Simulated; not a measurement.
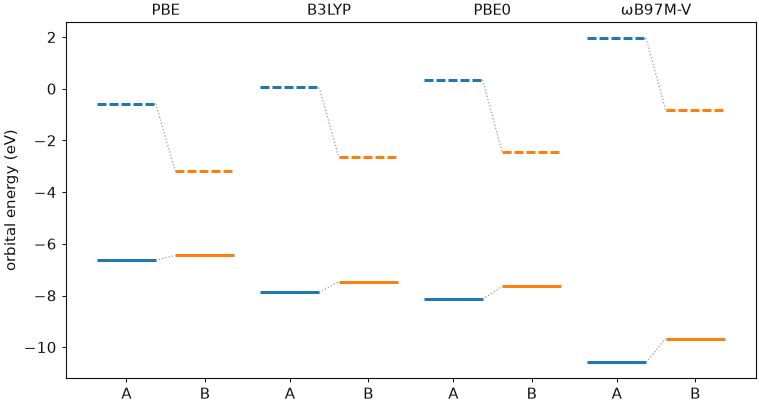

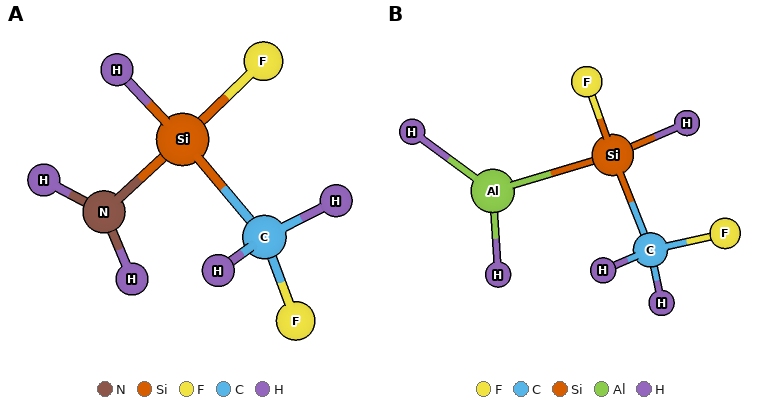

One change: A, CH₅F₂NSi (SMILES N[Si@H](F)CF), becomes B, CH₅AlF₂Si (SMILES FC[Si@H](F)[AlH2]). NH₂ on Si is replaced by AlH₂. HOMO (solid) and LUMO (dashed) computed in def2-TZVPP at PBE0-D4/def2-TZVP geometries, both minima by their frequencies, gas phase. Empty levels above zero depend strongly on the basis.

Q: What does the change do to HOMO and LUMO?

A: PBE: the HOMO rises by 0.19 eV, the LUMO falls by 2.62 eV, and the separation goes from 6.07 to 3.26 eV. B3LYP: the HOMO rises by 0.42 eV, the LUMO falls by 2.70 eV, and the separation goes from 7.94 to 4.81 eV. PBE0: the HOMO rises by 0.50 eV, the LUMO falls by 2.81 eV, and the separation goes from 8.49 to 5.19 eV. ωB97M-V: the HOMO rises by 0.92 eV, the LUMO falls by 2.78 eV, and the separation goes from 12.55 to 8.85 eV.

Q: Do the functionals agree on the effect?

A: They agree on the direction for both levels; the HOMO shift lies between 0.19 and 0.92 eV and the LUMO shift between −2.81 and −2.62 eV, while the separations themselves differ by up to 6.5 eV between functionals.

Caveats: one conformer of each flexible molecule.
